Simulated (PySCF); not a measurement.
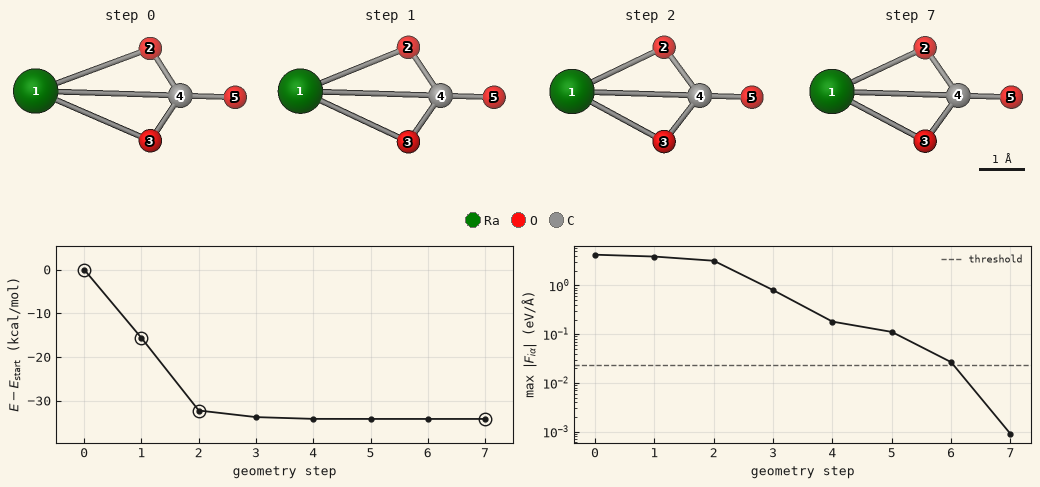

Frames of a relaxation of RaCO$_{3}$, marked on the history of the run. The picture is a ball-and-stick view, seen at a tilt.

Method: RKS PBE0, Ra CRENBL with ECP78, O def2-SVP, C def2-SVP; non-relativistic Hamiltonian with scalar-relativistic core potentials; density fitting (PySCF 2.14.0). (symmetry kept (C2v))

Question: Describe the path.

Answer: The largest move after the best rigid fit is that of Ra1, 0.37 Å. By element the largest moves are Ra 0.37 Å, O 0.12 Å, C 0.04 Å. Among the contacts that change: Ra1–O2 2.830 → 2.393 Å, Ra1–C4 3.287 → 2.873 Å, O2–C4 1.293 → 1.346 Å, C4–O5 1.250 → 1.208 Å. Among the angles between lasting bonds that change: O2–Ra1–O3 45.7° → 55.5°, O2–Ra1–C4 22.9° → 27.7°, O2–C4–O3 116.6° → 111.8°. After 7 geometry steps the energy has fallen by 34.2 kcal/mol. The largest force component goes from 4.3 to 0.0009 eV/Å. From step 0 to 1: Ra1 moves most (0.11 Å), energy −15.6 kcal/mol. From step 1 to 2: Ra1 moves most (0.26 Å), energy −16.6 kcal/mol. From step 2 to 7: C4 moves most (0.03 Å), energy −1.93 kcal/mol.

```tsv
step	E − E(0), kcal/mol	largest force component, eV/Å
0	0.00	4.2721
1	-15.64	3.9154
2	-32.23	3.2113
3	-33.74	0.8022
4	-34.15	0.1810
5	-34.16	0.1113
6	-34.16	0.0267
7	-34.16	0.0009
```

Time and hardware: the PySCF run behind this (5 atoms in its input) took 20 s (wall time) on 2 threads of Arm Neoverse V1. The host was shared, so the time is rough.
